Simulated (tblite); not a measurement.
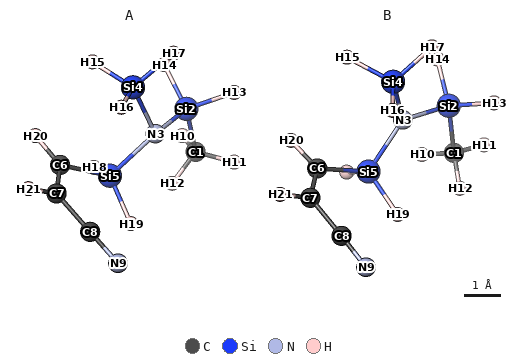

Two geometries of C4H12N2Si3, drawn at one scale. One is the start of a relaxation, the other its converged end. The picture is a ball-and-stick view, seen from a free direction.

These are results of GFN2-xTB geometry optimisation, gas phase in tblite, not measurements. 

Question: Which geometry has the lower energy?

Answer: Structure B is the relaxed one. After 117 geometry steps the energy has fallen by 0.749 eV. The largest move after the best rigid fit is that of H12, 0.85 Å. Largest moves by element: H 0.85 Å, N 0.55 Å, C 0.23 Å, Si 0.17 Å. Near-neighbour distances that change, for instance: N3–Si4 1.802 → 1.749 Å, Si2–H13 1.507 → 1.468 Å, N3–Si5 1.777 → 1.741 Å, C1–H12 1.117 → 1.085 Å. Among the angles between lasting bonds that change: Si4–N3–Si5 111.9° → 120.7°, Si2–N3–Si4 110.9° → 118.6°, Si5–C6–C7 118.1° → 125.7°. Among other motions, groups turn about C1–Si2 by about 65°. The run took 2.4 s on 1 thread of Arm Neoverse N1, with other jobs on the host.
